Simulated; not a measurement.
# K2Sc: one candidate structure, part 2 of 3

Aim: relax K2Sc from this start, MgGa2 type (P6_3/mmc, No. 194), and see where it ends.

DFT PBE, scalar-relativistic, plane waves, PAW. Earlier steps stand in the parts before.

## 3. A loose first relaxation

Input file input.yaml:

```yaml
crystal:
  lattice:
    - [5.171752256, 0.0, 0.0]
    - [-2.5858761281, 4.4788688358, 0.0]
    - [0.0, 0.0, 8.3143376087]
  atoms:
    - { symbol: K, position: [0.3333333333, 0.6666666667, 0.45] }
    - { symbol: K, position: [0.6666666667, 0.3333333333, 0.95] }
    - { symbol: K, position: [0.3333333333, 0.6666666667, 0.05] }
    - { symbol: K, position: [0.6666666667, 0.3333333333, 0.55] }
    - { symbol: Sc, position: [0.0, 0.0, 0.25] }
    - { symbol: Sc, position: [0.0, 0.0, 0.75] }
basis:
  ecutwfc: 420
kpoints:
  mp_grid: { grid: [6, 6, 2] }
hamiltonian:
  xc: pbe
scf:
  occupations: { method: gaussian, width: 0.1 }
  lower_state_search: "off"
output:
  forces: true
  stress: true
  eigenvalues: true
relax:
  adjacent_minimum: "off"
  f_tol: 0.04
  max_steps: 70
  cell: { stress_tol: 0.4 }
```

On the command line:

```console
$ dft run input.yaml --threads 1 --pin off --max-ram 2560MiB --backend cpu --events-out ev --progress --plain --runs-dir out
```

Log:

```text
Warning: RAYON_NUM_THREADS=1 ignored (pool sized by the plan → 1); use --threads N
Engine: dft, aarch64-unknown-linux-gnu
Pseudopotentials: kind: paw
Pseudopotential: K, paw, valence charge 9, recommended cutoff 420 eV (normal), K.paw
Pseudopotential: Sc, paw, valence charge 11, recommended cutoff 420 eV (normal), Sc.paw
Functional definition: PBE
  parameter kappa = 0.804
  parameter beta = 0.06672455060314922
  exchange = pbe_x(kappa = kappa, mu = beta*pi^2/3)
  correlation = pbe_c(beta = beta)
Crystal: 6 atoms, lattice volume = 192.590 Å³
Basis set: ecut = 420 eV, 3729 PW (Γ), exchange–correlation on 72×72×120 points (8 copies of the dense FFT grid, shifted against one another)
Bands: 35, of which v1, the nominal top of the filled ones, is band 29 counted from 1 (28 counted from 0)
Symmetry: 24 space group operations
Space group: P63/mmc (ITA 194), of the structure as read, at distance tolerance 5.8e-5 Å
k-points: 14 of 72
Non-local potential: K, projectors of the file, l = 0: 3, l = 1: 2, l = 2: 2
Non-local potential: Sc, projectors of the file, l = 0: 3, l = 1: 2, l = 2: 3, l = 3: 1
PAW form: soft (Blöchl's): semilocal exchange-correlation on the pseudo side does not see the compensation charge
PAW one-centre angular grid: K, 110 points (default); XC on 64 Gauss nodes
PAW one-centre angular grid: Sc, 590 points (default); XC on 64 Gauss nodes
Initial density: superposition of atomic densities (neutral atoms: chi_scale 0, normalization atom), corrected by the library's trained network
Initial wavefunctions: pseudopotential atomic-orbital guess
Functional: x = pbe(κ = 0.804, μ = 0.2195149727645171), c = pbe(β = 0.06672455060314922)
SCF iter   1: F=—  HF=-10415.736182 eV  |F-HF|=—  |Δ(HF+E_count)|=         —  Δρ=4.12e-3  dr2=5.08e-2  ethr=1.77e-3  ⟨swp⟩=6.6  Hψ=2070  notcnv=0
preconditioner: auto → Kerker (q_TF=auto, 2.234 Å⁻¹)  [metal: Δε(μ)=0.086 eV  Ē_g=1.406 eV  σ=0.100 eV  W_gap=0.43  n_scr=34 (ndim 8)  ℏωp=8.5 eV  f_vac=0.000  D(μ)=5.78/eV (n_scr^D=36)]
SCF iter   2: F=—  HF=-10415.731234 eV  |F-HF|=—  |Δ(HF+E_count)|=   4.95e-3  Δρ=2.00e-3  dr2=1.09e-2  ethr=8.75e-5  ⟨swp⟩=2.0  Hψ=714  notcnv=0
SCF iter   3: F=—  HF=-10415.731089 eV  |F-HF|=—  |Δ(HF+E_count)|=   1.45e-4  Δρ=7.65e-4  dr2=2.01e-3  ethr=1.89e-5  ⟨swp⟩=2.0  Hψ=545  notcnv=0
SCF iter   4: F=—  HF=-10415.731035 eV  |F-HF|=—  |Δ(HF+E_count)|=   5.38e-5  Δρ=1.88e-4  dr2=1.19e-4  ethr=3.47e-6  ⟨swp⟩=2.0  Hψ=560  notcnv=0
SCF iter   5: F=—  HF=-10415.731037 eV  |F-HF|=—  |Δ(HF+E_count)|=   1.78e-6  Δρ=4.95e-5  dr2=8.39e-6  ethr=2.05e-7  ⟨swp⟩=3.0  Hψ=790  notcnv=0
SCF iter   6: F=—  HF=-10415.730915 eV  |F-HF|=—  |Δ(HF+E_count)|=   1.22e-4  Δρ=1.21e-5  dr2=4.95e-7  ethr=1.45e-8  ⟨swp⟩=2.0  Hψ=560  notcnv=0
SCF iter   7: F=-10415.730915 eV  HF=-10415.730915 eV  |F-HF|=1.37e-9  |Δ(HF+E_count)|=   5.13e-8  Δρ=3.44e-6  dr2=2.33e-8  ethr=1.72e-10  ⟨swp⟩=6.1  Hψ=1876  notcnv=0
SCF 1 converged in 7 iterations: F = -10415.730915 eV  dr2 = 2.33e-8
relax step   1: F+E_penalty+E_count = -10415.73091507 eV  Δ(F+E_penalty+E_count) = +0.000e0 eV  max|allowed force component| = 4.457e-1 eV/Å  Δτ_max = 0.0000 Å  P = +6.947 GPa  Ω = 192.590 Å³  (7 SCF iters, dr2 threshold 1.00e-7 eV, accepted)
Crystal: 6 atoms, lattice volume = 216.286 Å³
Basis set: ecut = 420 eV, 4163 PW (Γ), exchange–correlation on 72×72×120 points (8 copies of the dense FFT grid, shifted against one another)
Initial density: handed on by an earlier stage of this run
Initial wavefunctions: those handed on with the density
iter 1 solved again at ethr=6.81e-5 eV; its pass at ethr=3.10e-3 eV (dr2=3.95e-2 eV) is discarded
SCF iter   1: F=—  HF=-10416.738721 eV  |F-HF|=—  |Δ(HF+E_count)|=         —  Δρ=2.57e-3  dr2=3.70e-2  ethr=6.81e-5  ⟨swp⟩=3.0  Hψ=2653  notcnv=0
preconditioner: auto → Resta (q_TF=auto, 2.191 Å⁻¹)  ε∞=34.1  [insulator: Δε(μ)=0.122 eV  Ē_g=1.388 eV  σ=0.100 eV  W_gap=0.61  n_scr=34 (ndim 8)  ℏωp=8.0 eV  f_vac=0.000  D(μ)=5.94/eV (n_scr^D=36)  ε∞_Penn≈34.1]
SCF iter   2: F=—  HF=-10416.734226 eV  |F-HF|=—  |Δ(HF+E_count)|=   4.50e-3  Δρ=1.64e-3  dr2=1.77e-2  ethr=6.38e-5  ⟨swp⟩=1.1  Hψ=491  notcnv=0
SCF iter   3: F=—  HF=-10416.729708 eV  |F-HF|=—  |Δ(HF+E_count)|=   4.52e-3  Δρ=4.70e-4  dr2=1.51e-3  ethr=3.05e-5  ⟨swp⟩=2.0  Hψ=557  notcnv=0
SCF iter   4: F=—  HF=-10416.729238 eV  |F-HF|=—  |Δ(HF+E_count)|=   4.70e-4  Δρ=1.86e-4  dr2=1.30e-4  ethr=2.60e-6  ⟨swp⟩=2.0  Hψ=589  notcnv=0
SCF iter   5: F=—  HF=-10416.729090 eV  |F-HF|=—  |Δ(HF+E_count)|=   1.48e-4  Δρ=6.73e-5  dr2=1.28e-5  ethr=2.25e-7  ⟨swp⟩=2.4  Hψ=936  notcnv=0
SCF iter   6: F=—  HF=-10416.729089 eV  |F-HF|=—  |Δ(HF+E_count)|=   3.56e-7  Δρ=2.00e-5  dr2=7.76e-7  ethr=2.21e-8  ⟨swp⟩=2.0  Hψ=562  notcnv=0
SCF iter   7: F=-10416.729089 eV  HF=-10416.729089 eV  |F-HF|=2.13e-8  |Δ(HF+E_count)|=   4.89e-8  Δρ=5.74e-6  dr2=7.32e-8  ethr=1.03e-9  ⟨swp⟩=6.3  Hψ=1805  notcnv=0
SCF 2 converged in 7 iterations: F = -10416.729089 eV  dr2 = 7.32e-8
relax step   2: F+E_penalty+E_count = -10416.72908939 eV  Δ(F+E_penalty+E_count) = -9.982e-1 eV  max|allowed force component| = 3.292e-1 eV/Å  Δτ_max = 0.0719 Å  P = +4.089 GPa  Ω = 216.286 Å³  energy of the carried Pulay correction = -1.412e-3 eV  (7 SCF iters, dr2 threshold 6.00e-7 eV, accepted)
Crystal: 6 atoms, lattice volume = 237.571 Å³
Basis set: ecut = 420 eV, 4649 PW (Γ), exchange–correlation on 72×72×120 points (8 copies of the dense FFT grid, shifted against one another)
iter 1 solved again at ethr=5.36e-5 eV; its pass at ethr=3.10e-3 eV (dr2=3.11e-2 eV) is discarded
SCF iter   1: F=—  HF=-10417.412963 eV  |F-HF|=—  |Δ(HF+E_count)|=         —  Δρ=2.73e-3  dr2=3.01e-2  ethr=5.36e-5  ⟨swp⟩=2.0  Hψ=2741  notcnv=0
preconditioner: auto → Kerker (q_TF=auto, 2.157 Å⁻¹)  [metal: Δε(μ)=0.046 eV  Ē_g=1.332 eV  σ=0.100 eV  W_gap=0.25  n_scr=34 (ndim 8)  ℏωp=7.6 eV  f_vac=0.000  D(μ)=9.48/eV (n_scr^D=96)]
SCF iter   2: F=—  HF=-10417.410161 eV  |F-HF|=—  |Δ(HF+E_count)|=   2.80e-3  Δρ=1.57e-3  dr2=1.41e-2  ethr=5.19e-5  ⟨swp⟩=1.1  Hψ=491  notcnv=0
SCF iter   3: F=—  HF=-10417.408008 eV  |F-HF|=—  |Δ(HF+E_count)|=   2.15e-3  Δρ=5.68e-4  dr2=2.08e-3  ethr=2.43e-5  ⟨swp⟩=2.0  Hψ=545  notcnv=0
SCF iter   4: F=—  HF=-10417.407503 eV  |F-HF|=—  |Δ(HF+E_count)|=   5.05e-4  Δρ=1.87e-4  dr2=1.47e-4  ethr=3.59e-6  ⟨swp⟩=2.0  Hψ=555  notcnv=0
SCF iter   5: F=—  HF=-10417.407361 eV  |F-HF|=—  |Δ(HF+E_count)|=   1.42e-4  Δρ=7.43e-5  dr2=2.31e-5  ethr=2.54e-7  ⟨swp⟩=2.1  Hψ=722  notcnv=0
SCF iter   6: F=—  HF=-10417.407361 eV  |F-HF|=—  |Δ(HF+E_count)|=   1.71e-7  Δρ=2.74e-5  dr2=2.13e-6  ethr=3.98e-8  ⟨swp⟩=2.1  Hψ=698  notcnv=0
SCF iter   7: F=-10417.407361 eV  HF=-10417.407361 eV  |F-HF|=1.04e-8  |Δ(HF+E_count)|=   5.98e-8  Δρ=5.73e-6  dr2=9.47e-8  ethr=1.03e-9  ⟨swp⟩=7.9  Hψ=1933  notcnv=0
SCF 3 converged in 7 iterations: F = -10417.407361 eV  dr2 = 9.47e-8
relax step   3: F+E_penalty+E_count = -10417.40736136 eV  Δ(F+E_penalty+E_count) = -6.783e-1 eV  max|allowed force component| = 2.400e-1 eV/Å  Δτ_max = 0.0874 Å  P = +2.332 GPa  Ω = 237.571 Å³  energy of the carried Pulay correction = -2.547e-3 eV  (7 SCF iters, dr2 threshold 6.00e-7 eV, accepted)
[... from here on, the SCF cycles and remarks between the steps are left out ...]
relax step   4: F+E_penalty+E_count = -10417.90367207 eV  Δ(F+E_penalty+E_count) = -4.963e-1 eV  max|allowed force component| = 1.699e-1 eV/Å  Δτ_max = 0.0921 Å  P = +1.194 GPa  Ω = 254.691 Å³  energy of the carried Pulay correction = -3.382e-3 eV  (7 SCF iters, dr2 threshold 6.00e-7 eV, accepted)
relax step   5: F+E_penalty+E_count = -10418.28032381 eV  Δ(F+E_penalty+E_count) = -3.767e-1 eV  max|allowed force component| = 9.460e-2 eV/Å  Δτ_max = 0.0896 Å  P = +0.345 GPa  Ω = 266.091 Å³  energy of the carried Pulay correction = -3.904e-3 eV  (7 SCF iters, dr2 threshold 6.00e-7 eV, accepted)
relax step   6: F+E_penalty+E_count = -10418.46845125 eV  Δ(F+E_penalty+E_count) = -1.881e-1 eV  max|allowed force component| = 9.755e-3 eV/Å  Δτ_max = 0.0685 Å  P = -0.194 GPa  Ω = 268.822 Å³  energy of the carried Pulay correction = -4.025e-3 eV  (6 SCF iters, dr2 threshold 6.00e-7 eV, accepted)
relax step   7: F+E_penalty+E_count = -10418.49485903 eV  Δ(F+E_penalty+E_count) = -2.641e-2 eV  max|allowed force component| = 3.470e-2 eV/Å  Δτ_max = 0.0250 Å  P = -0.327 GPa  Ω = 265.587 Å³  energy of the carried Pulay correction = -3.881e-3 eV  (6 SCF iters, dr2 threshold 6.00e-7 eV, accepted)
relax step   8: F+E_penalty+E_count = -10418.49125404 eV  Δ(F+E_penalty+E_count) = +3.605e-3 eV  max|allowed force component| = 6.216e-3 eV/Å  Δτ_max = 0.0156 Å  P = +0.495 GPa  Ω = 253.984 Å³  energy of the carried Pulay correction = -3.349e-3 eV  (6 SCF iters, dr2 threshold 4.92e-7 eV, rejected (line search))
relax step   9: F+E_penalty+E_count = -10418.50180141 eV  Δ(F+E_penalty+E_count) = -6.942e-3 eV  max|allowed force component| = 8.746e-3 eV/Å  Δτ_max = 0.0236 Å  P = -0.006 GPa  Ω = 261.486 Å³  energy of the carried Pulay correction = -3.696e-3 eV  (7 SCF iters, accepted)
relax step  10: F+E_penalty+E_count = -10418.62822759 eV  Δ(F+E_penalty+E_count) = -1.264e-1 eV  max|allowed force component| = 8.752e-3 eV/Å  Δτ_max = 0.0000 Å  P = +0.716 GPa  Ω = 261.486 Å³  stress off target by 1.04e0 GPa  SCF on the basis re-selected at this cell (its energy is not comparable with the rows above)  (7 SCF iters)
relax step  11: F+E_penalty+E_count = -10418.67378633 eV  Δ(F+E_penalty+E_count) = -4.556e-2 eV  max|allowed force component| = 5.227e-4 eV/Å  Δτ_max = 0.0045 Å  P = +0.296 GPa  Ω = 270.603 Å³  energy of the carried Pulay correction = -4.074e-4 eV  (6 SCF iters, dr2 threshold 6.00e-7 eV, accepted)
relax step  12: F+E_penalty+E_count = -10418.68492072 eV  Δ(F+E_penalty+E_count) = -1.113e-2 eV  max|allowed force component| = 1.765e-3 eV/Å  Δτ_max = 0.0006 Å  P = +0.037 GPa  Ω = 277.151 Å³  energy of the carried Pulay correction = -6.910e-4 eV  (6 SCF iters, dr2 threshold 4.89e-7 eV, accepted)
iter 1 solved again at ethr=9.90e-7 eV; its pass at ethr=3.10e-3 eV (dr2=5.74e-4 eV) is discarded
SCF iter   1: F=—  HF=-10418.685740 eV  |F-HF|=—  |Δ(HF+E_count)|=         —  Δρ=4.74e-5  dr2=8.05e-7  ethr=9.90e-7  ⟨swp⟩=3.4  Hψ=3287  notcnv=0
eigensolver tolerance schedule: the retry pair's looser diagonalisation over-reported the residual by 712.68 of it (diagonalisation noise at 0.29 of the residual, at the tolerance the schedule requests for it); recorded, not acted on — ethr = c·dr2/N_el stays at c = 1.0e-1
preconditioner: auto → Kerker (q_TF=auto, 2.102 Å⁻¹)  [metal: Δε(μ)=0.009 eV  Ē_g=1.323 eV  σ=0.100 eV  W_gap=0.05  n_scr=52 (ndim 8)  ℏωp=7.1 eV  f_vac=0.000  D(μ)=11.31/eV (n_scr^D=84)]
SCF iter   2: F=—  HF=-10418.685545 eV  |F-HF|=—  |Δ(HF+E_count)|=   1.95e-4  Δρ=2.46e-5  dr2=2.20e-7  ethr=1.39e-9  ⟨swp⟩=3.3  Hψ=982  notcnv=0
SCF iter   3: F=—  HF=-10418.685547 eV  |F-HF|=—  |Δ(HF+E_count)|=   1.65e-6  Δρ=2.21e-6  dr2=1.33e-8  ethr=3.79e-10  ⟨swp⟩=2.0  Hψ=812  notcnv=0
iter 4 did not close the SCF: its close was put off for the readings that it lacked (scf_convergence_deferred on its scf_iter line)
SCF iter   4: F=-10418.685547 eV  HF=-10418.685547 eV  |F-HF|=9.40e-10  |Δ(HF+E_count)|=   3.09e-9  Δρ=6.35e-7  dr2=2.50e-9  ethr=2.30e-11  ⟨swp⟩=2.0  Hψ=535  notcnv=0
iter 5 did not close the SCF: its close was put off for the readings that it lacked (scf_convergence_deferred on its scf_iter line)
SCF iter   5: F=-10418.685547 eV  HF=-10418.685547 eV  |F-HF|=0.00e0  |Δ(HF+E_count)|=  1.15e-10  Δρ=1.23e-7  dr2=7.97e-11  ethr=4.32e-12  ⟨swp⟩=1.9  Hψ=543  notcnv=0
SCF iter   6: F=-10418.685547 eV  HF=-10418.685547 eV  |F-HF|=1.82e-12  |Δ(HF+E_count)|=  2.18e-11  Δρ=3.93e-8  dr2=6.06e-12  ethr=1.00e-12  ⟨swp⟩=1.7  Hψ=1066  notcnv=0
SCF 13 converged in 6 iterations: F = -10418.685547 eV  dr2 = 6.06e-12
relax step  13: F+E_penalty+E_count = -10418.68554676 eV  Δ(F+E_penalty+E_count) = -6.260e-4 eV  max|allowed force component| = 1.765e-3 eV/Å  Δτ_max = 0.0000 Å  P = +0.036 GPa  Ω = 277.151 Å³  stress off target by 3.87e-2 GPa  SCF on the basis re-selected at this cell (its energy is not comparable with the rows above)  (6 SCF iters)
basis re-selected at this cell: Δ(F+E_penalty+E_count) = -6.260e-4 eV, ΔP = -0.001 GPa vs the last step (what re-selecting the basis moved, of the pressure what is left beyond the Pulay correction that the steps carried, after the strain that the cell walked since its last selection, with what the two solves' SCF thresholds leave and, on support functions, any second-order correction that the steps lacked; it is no measure of the basis error at this ecutwfc). This SCF's stress stands 3.87e-2 GPa from its target on what of the cell is left free (relax.cell.stress_tol is 4.00e-1 GPa) and its largest allowed force component is 1.77e-3 eV/Å (relax.f_tol is 4.00e-2 eV/Å): within both
SCF converged after 6 iterations
Free energy (F): -10418.685547 eV
Harris-Foulkes:  -10418.685547 eV  (|F-HF|=1.82e-12)
Internal energy: -10418.628998 eV  (E = F + TS)
E sigma→0 (E₀):  -10418.657273 eV
Entropy (-TS):   -0.056548 eV (-9.425 meV/atom)
Fermi energy:    3.861575 eV
--- Per-component energies (eV) ---
  E_band       = -954.671791
  E_kinetic    = 1524.675805
  E_local      = -4815.176359  (includes V_loc(G=0)·N_el)
  E_nonlocal   = 221.740757
  E_hartree    = 1684.206257
  E_xc         = -740.314454
  E_vxc        = -905.889815  (∫ρ·V_xc dr)
  E_paw        = -5038.892690  (= ΣΔE_a)
  E_vpaw       = -348.434631  (= ΣTr[D̂ρ^β])
  E_aug_tail   = 0.000007  (compensation charges beyond the density's cutoff)
  E_ewald      = -3254.868322
  E_smearing   = -0.056548  (= −TS)
  E_closure    = 0.000000  (closes the sum)
  Σ components = -10418.685547   (vs F -10418.685547, Δ=0.00e0)
--- Forces (eV/Å), atoms counted from 1 ---
  atom   1  K      0.00000000    -0.00000000     0.00176547
  atom   2  K     -0.00000000     0.00000000     0.00176547
  atom   3  K      0.00000000    -0.00000000    -0.00176547
  atom   4  K     -0.00000000     0.00000000    -0.00176547
  atom   5  Sc     0.00000000    -0.00000000    -0.00000000
  atom   6  Sc    -0.00000000     0.00000000     0.00000000
  max |Σ_I F_I| component: 1.16e-17 eV/Å
--- Stress (GPa, compression-positive) ---
        0.038652      -0.000000      -0.000000
        0.000000       0.038652       0.000000
       -0.000000       0.000000       0.030756
  P = ⅓ Tr σ = 0.0360 GPa (0.360 kbar)
--- Band table (eV; the first three rows and the last of 14) ---
  k-point 0: bands = ["-47.0019", "-46.9973", "-27.6739", "-27.6465", "-27.6389", "-27.6128", "-25.6742", "-25.6742", "-25.6681", "-25.6681", "-25.4626", "-25.3969", "-11.4232", "-11.3643", "-11.2374", "-11.2374", "-11.1804", "-11.1804", "-11.0727", "-11.0727", "-11.0291", "-11.0291", "-11.0249", "-10.9943", "0.6451", "3.3790", "3.6173", "3.6455", "3.8572", "3.8572", "4.0370", "4.0370", "4.2774", "4.2774", "4.4887"]
  k-point 1: bands = ["-46.9996", "-46.9996", "-27.6565", "-27.6565", "-27.6297", "-27.6297", "-25.6711", "-25.6711", "-25.6711", "-25.6711", "-25.4299", "-25.4299", "-11.2287", "-11.2287", "-11.2091", "-11.2091", "-11.2091", "-11.2091", "-11.1831", "-11.1831", "-11.0510", "-11.0510", "-11.0510", "-11.0510", "1.4704", "1.4704", "4.1058", "4.1058", "4.1058", "4.1058", "4.1543", "4.1543", "4.1543", "4.1543", "4.1978"]
  k-point 2: bands = ["-47.0019", "-46.9973", "-27.6723", "-27.6482", "-27.6373", "-27.6144", "-25.6742", "-25.6742", "-25.6681", "-25.6681", "-25.4626", "-25.3969", "-11.4196", "-11.3678", "-11.2416", "-11.2299", "-11.1842", "-11.1734", "-11.0811", "-11.0684", "-11.0366", "-11.0253", "-11.0231", "-10.9961", "0.7764", "3.4220", "3.4268", "3.6250", "3.8660", "3.8935", "3.9824", "4.0751", "4.3071", "4.3096", "4.3293"]
  k-point 13: bands = ["-46.9996", "-46.9996", "-27.6432", "-27.6432", "-27.6430", "-27.6430", "-25.6711", "-25.6711", "-25.6711", "-25.6711", "-25.4299", "-25.4299", "-11.2323", "-11.2323", "-11.2071", "-11.2071", "-11.2057", "-11.2057", "-11.1306", "-11.1306", "-11.1304", "-11.1304", "-11.0282", "-11.0282", "2.2820", "2.2820", "3.3517", "3.3517", "3.3517", "3.3517", "4.3614", "4.3615", "4.3616", "4.3618", "4.3619"]
--- Relaxed structure (11 steps of the walk, 10 accepted, 2 SCFs on fresh bases) ---
  F+E_penalty+E_count = -10418.68554676 eV   max|allowed force component| = 1.765e-3 eV/Å   (the final SCF, on the basis selected at the relaxed cell)
  cell:  # Å, volume = 277.1508 Å³
    - [6.644128685765881, 7.417140014247756e-11, 1.4948090576084711e-33]
    - [-3.322064342947175, 5.753984227849083, -2.9929362269487617e-34]
    - [0.0, 8.318496245935623e-34, 7.24952340625497]
  atoms:
    - { symbol: K, position: [0.3333333333333332, 0.6666666666666665, 0.49988922494209875] }
    - { symbol: K, position: [0.6666666666666665, 0.33333333333333326, 0.9998892249420992] }
    - { symbol: K, position: [0.3333333333333332, 0.6666666666666665, 0.00011077505790111329] }
    - { symbol: K, position: [0.6666666666666665, 0.33333333333333326, 0.5001107750579011] }
    - { symbol: Sc, position: [-2.412429931104948e-34, 1.0093141214487625e-34, 0.24999999999999997] }
    - { symbol: Sc, position: [6.869949936125325e-35, 2.5680773502640777e-35, 0.7499999999999999] }
```

Wall time 93 s (1 thread of Arm Neoverse V1, shared host); peak memory 0.49 GiB.

Relaxation path:

```csv
step,energy from step 1 (eV/cell),largest force component (eV/Å),pressure (GPa),volume (Å³)
1,0.0000,0.4457,6.95,192.59
2,-0.9982,0.3292,4.09,216.29
3,-1.6764,0.2400,2.33,237.57
4,-2.1728,0.1699,1.19,254.69
5,-2.5494,0.0946,0.35,266.09
6,-2.7375,0.0098,-0.19,268.82
7,-2.7639,0.0347,-0.33,265.59
8,-2.7603,0.0062,0.49,253.98
9,-2.7709,0.0087,-0.01,261.49
10,-2.8973,0.0088,0.72,261.49
11,-2.9429,0.0005,0.30,270.60
12,-2.9540,0.0018,0.04,277.15
13,-2.9546,0.0018,0.04,277.15
```

Step 1 is the start. Steps 10, 13 each repeat the geometry before them on a plane-wave basis chosen anew, so the energy can jump there without any move. Step 8 was tried and not accepted.

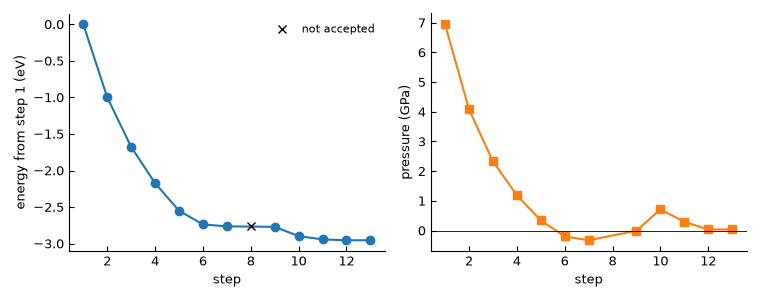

Energy and pressure along the relaxation.

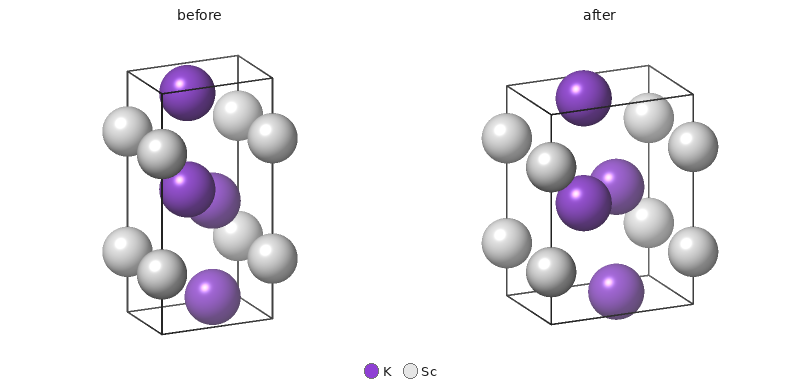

Before and after, at one scale.

|  | before | after | change |
| --- | --- | --- | --- |
| a (Å) | 5.172 | 6.644 | +28.5 % |
| b (Å) | 5.172 | 6.644 | +28.5 % |
| c (Å) | 8.314 | 7.250 | -12.8 % |
| volume (Å³/atom) | 32.10 | 46.19 | +43.9 % |
| shortest distance (Å) | 3.100 | 3.623 | +16.9 % |
| space group (0.01 Å) | P6_3/mmc | P6/mmm | changed |

The run keeps the 24 symmetry operations of the start, so it could not have lowered the symmetry.

[end of part 2 of 3]
